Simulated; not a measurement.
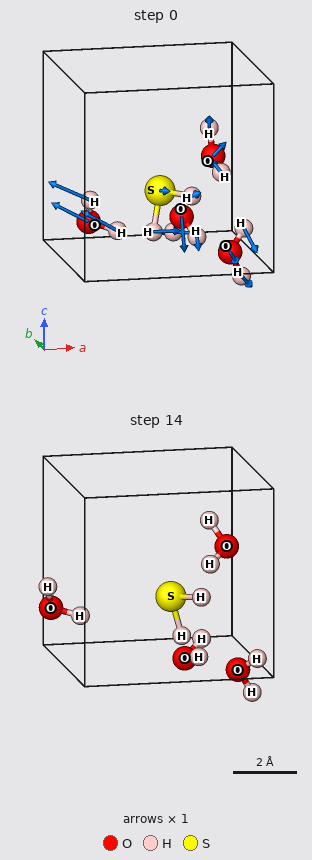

The structure of an amorphous cell of composition H$_{10}$SO$_{4}$ before (top) and after (bottom) a relaxation, at one scale. The blue arrows give the displacements, at their true length.

The picture is a ball-and-stick view of the cell of the calculation, seen slightly off an axis.

The cell holds 4 H2O + 1 SH2. The run prepares the start of a later molecular dynamics calculation, from a guessed geometry.

All numbers below come from DFT PBE-D3(BJ), scalar-relativistic, plane waves, PAW. Settings: plane-wave cutoff 420 eV; k-point mesh 1 × 1 × 1; occupations fermi dirac; smearing width 0.05 eV; no spin polarisation; atoms relaxed in a fixed cell; force threshold 0.3 eV/Å; at most 15 steps.

What changed between the two?

The relaxation stopped without meeting its thresholds, so the last structure isn't shown to be converged. It used up its limit of 15 steps. After 13 accepted moves (14 points after the start) the energy has fallen by 152 meV per atom. Largest force component: 1.2 eV/Å at the start, 0.58 eV/Å at the end. The line search rejected the trial step at point 8 of the run, counted from 0. The largest move is that of an H atom, 1.50 Å roughly along [−2 0 1]. By element the largest moves are H 1.50 Å, O 1.36 Å, S 0.40 Å. The cell doesn't change. Some distances before and after: H–O 0.969 → 0.995 Å, H–S 1.339 → 1.358 Å, H–O 0.969 → 0.973 Å. Among the angles between lasting bonds that change: H–O–H 104.0° → 107.7°, H–O–H 104.0° → 101.3°, H–S–H 93.3° → 90.8°. The run took 13 s on 1 thread of Intel(R) Xeon(R) Platinum 8488C (Sapphire Rapids), with other jobs on the host, peak memory 0.4 GiB.

Limits of the set-up: the periodic images lie only 6.2 Å apart, so the values are limited by the cell's size.
